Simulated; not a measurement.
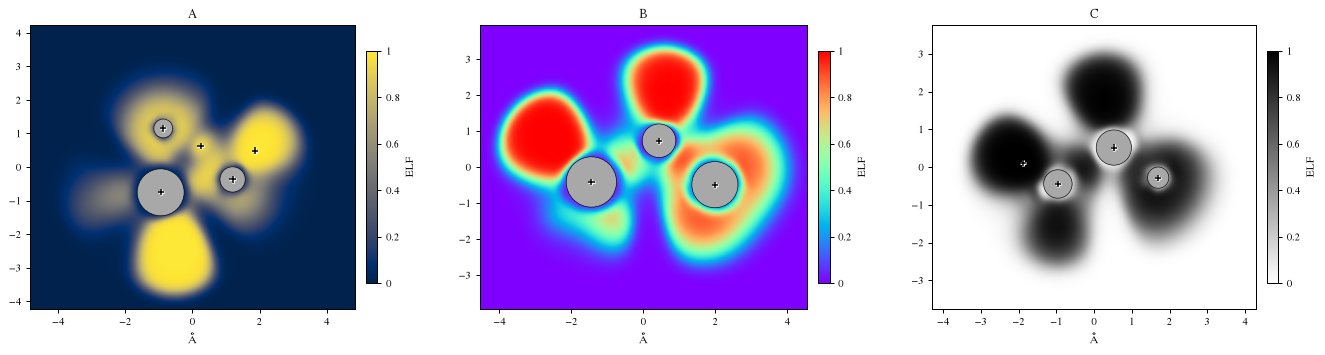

The electron localisation function of 3 systems, each on a plane through atoms (crosses mark nuclei in the plane; grey discs cover the cores).

Computed with an electronic-structure code, RKS PBE0-D4/def2-TZVPP.

System 1: BBrH₆Si, the plane of atoms Si2, B1 and Br6. The product side of a reaction path; geometry: PBE0-D4/def2-TZVP.

```yaml
atoms:
  - { symbol: B, position_ang: [-1.0958, -0.1970, -0.1565] }
  - { symbol: Si, position_ang: [1.0752, 0.0962, 0.0534] }
  - { symbol: H, position_ang: [-0.5688, 0.2543, -1.1565] }
  - { symbol: H, position_ang: [-1.6504, -1.2263, -0.3998] }
  - { symbol: H, position_ang: [-0.2142, -0.7081, 0.6553] }
  - { symbol: Br, position_ang: [-2.0793, 1.1617, 0.8857] }
  - { symbol: H, position_ang: [1.7982, -0.2391, 1.3105] }
  - { symbol: H, position_ang: [1.1044, 1.5580, -0.1317] }
  - { symbol: H, position_ang: [1.6306, -0.6996, -1.0603] }
```

System 2: H₆NOSi···CH₃, the plane of atoms Si1, O2 and H6. A transition-state structure; geometry: PBE0-D4/def2-TZVP.

```xyz
13

Si   -0.1206   -0.7075   -0.0037
O    -1.3444    0.6597    0.5046
H     1.1451   -1.3198   -0.5347
H    -1.1952   -1.4118   -0.7454
N     0.2319   -1.0213    1.6494
H    -0.5682    1.0169   -0.3761
C     0.4493    0.9416   -1.3048
H    -1.0898    1.0882    1.3294
H     0.9861   -1.6472    1.8765
H    -0.4396   -0.9427    2.3949
H     0.0291    1.9133   -1.6065
H     1.4764    1.1144   -0.9848
H     0.4398    0.3160   -2.1987
```

System 3: C₂H₇BO, the plane of atoms C2, B1 and O3. A transition-state structure; geometry: PBE0-D4/def2-TZVP.

```json
{"atom": "B", "x (Å)": "-0.4930", "y (Å)": "0.0415", "z (Å)": "0.5178"}
{"atom": "C", "x (Å)": "1.2502", "y (Å)": "-0.2519", "z (Å)": "0.4905"}
{"atom": "O", "x (Å)": "-1.2297", "y (Å)": "-0.9531", "z (Å)": "-0.1772"}
{"atom": "C", "x (Å)": "-1.1555", "y (Å)": "0.2334", "z (Å)": "-0.9277"}
{"atom": "H", "x (Å)": "0.3909", "y (Å)": "0.4966", "z (Å)": "-0.2867"}
{"atom": "H", "x (Å)": "-0.8026", "y (Å)": "0.6394", "z (Å)": "1.5000"}
{"atom": "H", "x (Å)": "1.8698", "y (Å)": "0.5529", "z (Å)": "0.8838"}
{"atom": "H", "x (Å)": "1.7038", "y (Å)": "-0.6945", "z (Å)": "-0.3994"}
{"atom": "H", "x (Å)": "1.1824", "y (Å)": "-1.0389", "z (Å)": "1.2428"}
{"atom": "H", "x (Å)": "-0.6631", "y (Å)": "0.1255", "z (Å)": "-1.8957"}
{"atom": "H", "x (Å)": "-2.0531", "y (Å)": "0.8488", "z (Å)": "-0.9481"}
```

Question: Which map belongs to which system?

Answer: Panel A is system 2, H₆NOSi···CH₃: the plane holds Si, O, H and C. C7···H6 (1.38 Å): the ELF climbs to about 0.90 towards the hydrogen, whose own shell it is. Panel B is system 1, BBrH₆Si: the plane holds B, Si and Br. B–Br (1.97 Å): the ELF peaks at about 0.90 between the atoms; a polar covalent bond. Panel C is system 3, C₂H₇BO: the plane holds B, C, O and H. B–O (1.42 Å): the ELF peaks at about 0.85 between the atoms: a shared but strongly polarised pair.

Cost: 3 timed runs behind this (PBE0-D4/def2-TZVPP; inputs of 9 to 13 atoms) took 1.8 to 3.3 s of wall time each, on 4 threads of Arm Neoverse V1. Launch command: `dft run in.yaml --threads 4 --pin off --events-out ev --progress --plain --max-ram 9574MiB`. The hosts were shared, and the program was a development build.
